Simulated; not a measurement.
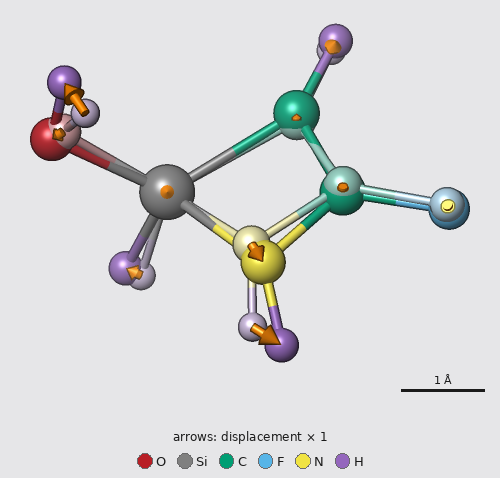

A relaxation of C2H4FNOSi (coarse preliminary run). The starting structure is drawn faded, the final one solid; orange arrows show the displacements, at their true length. The two geometries are superimposed by the best rigid fit.

The picture is a ball-and-stick view, seen at a tilt.

The start comes from a force field.

Theory: RKS PBE-D4/def2-SVP.

The input:
```yaml
crystal:
  periodic: [false, false, false]
  atoms:
    - {symbol: O, position_ang: [0.180800, -1.761400, 1.373200]}
    - {symbol: Si, position_ang: [-0.436100, -0.264500, 0.862000]}
    - {symbol: C, position_ang: [0.715100, 0.957100, 0.246200]}
    - {symbol: C, position_ang: [0.387300, 0.723800, -1.005200]}
    - {symbol: F, position_ang: [0.600800, 1.350200, -2.167700]}
    - {symbol: N, position_ang: [-0.432100, -0.348200, -0.805700]}
    - {symbol: H, position_ang: [0.711400, -2.160600, 0.704900]}
    - {symbol: H, position_ang: [-1.732500, 0.156400, 1.326600]}
    - {symbol: H, position_ang: [1.413600, 1.720500, 0.717300]}
    - {symbol: H, position_ang: [-1.325100, -0.424500, -1.248600]}
basis:
  gaussian: {orbitals: def2-SVP}
hamiltonian: {xc: pbe, dispersion: d4}
relax: {f_tol: 0.03, max_steps: 200}
```

Q: Atoms of which element are displaced furthest, and by how much?

A: Hydrogen: up to 0.52 Å, against 0.28 Å for nitrogen.

Q: What happened in the run?

A: H7 moves most after the best rigid fit: 0.52 Å. By element the largest moves are H 0.52 Å, N 0.28 Å, F 0.17 Å, O 0.17 Å, Si 0.14 Å, C 0.11 Å. Some distances before and after: Si2–N6 1.670 → 1.834 Å, C3–C4 1.314 → 1.371 Å, Si2–C3 1.788 → 1.843 Å, Si2–H8 1.440 → 1.492 Å. Among the angles between lasting bonds that change: O1–Si2–H8 119.2° → 104.0°, C3–C4–N6 98.6° → 112.2°, O1–Si2–N6 104.8° → 117.0°. Among other motions, torsion angles change about O1–Si2 by about 30°. Over 11 geometry steps the energy falls by 153.3 kJ/mol. The largest force component goes from 5.6 to 0.027 eV/Å. The run took about 70 core-seconds on a shared host.
